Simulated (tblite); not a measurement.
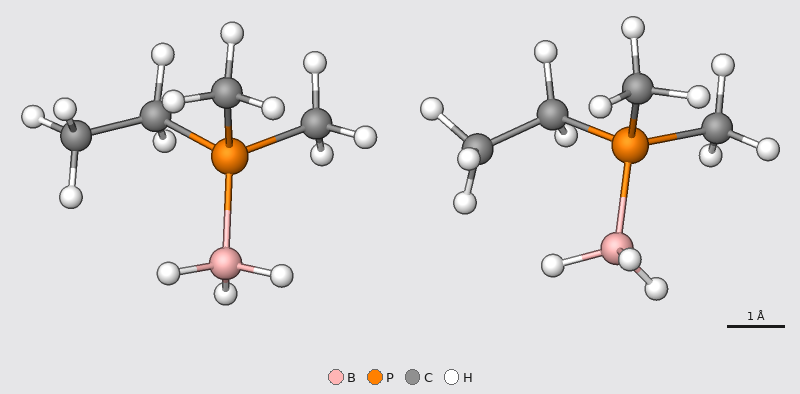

Two geometries of C₄H₁₄BP, drawn at one scale. One is the start of a relaxation, the other its converged end. The picture is a ball-and-stick view, seen at a tilt.

These are results of tblite 0.8.0, GFN2-xTB geometry optimisation, gas phase, not measurements. 

Question: Which one is relaxed?

Answer: The left one is the relaxed one. The largest move after the best rigid fit is that of an H atom, 1.13 Å. By element the largest moves are H 1.13 Å, B 0.31 Å, C 0.25 Å, P 0.19 Å. Among the contacts that change: C–P 1.805 → 1.849 Å, C–H 1.132 → 1.089 Å, B–P 1.881 → 1.922 Å, C–C 1.495 → 1.522 Å. Among the angles between lasting bonds that change: C–P–C 112.3° → 102.8°, B–P–C 109.3° → 117.6°, H–B–H 106.4° → 113.6°. Among other motions, groups turn about B–P by about 50°, C–C by about 35°. Over 97 geometry steps the energy falls by 69.5 kJ/mol. Cost: 0.67 s on 1 thread of Arm Neoverse V1 (shared host).
